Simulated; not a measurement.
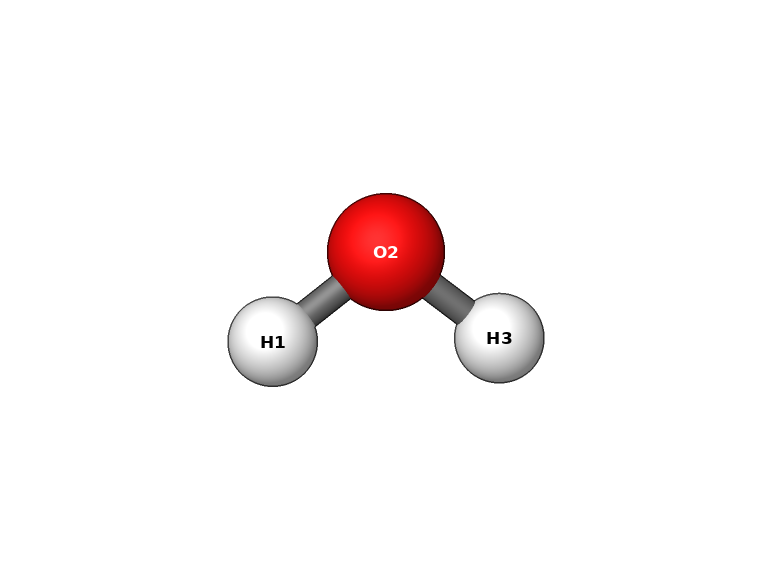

The questions are on Mulliken charges. The geometry was computed by an optimisation with PBE0-D4/def2-TZVP. Level of theory: RKS PBE0-D4/def2-TZVP.

List the Mulliken charges.

```csv
atom,value (e)
H1,0.32
O2,−0.65
H3,0.32
```

Mulliken values depend strongly on the basis set and can even reverse the polarity of a bond.

Time and hardware: the PBE0-D4/def2-TZVP relaxation behind this (3 atoms in its input) took 0.55 s (wall time) on 4 threads of Arm Neoverse V1. The host was shared with other jobs. The program was a development build.
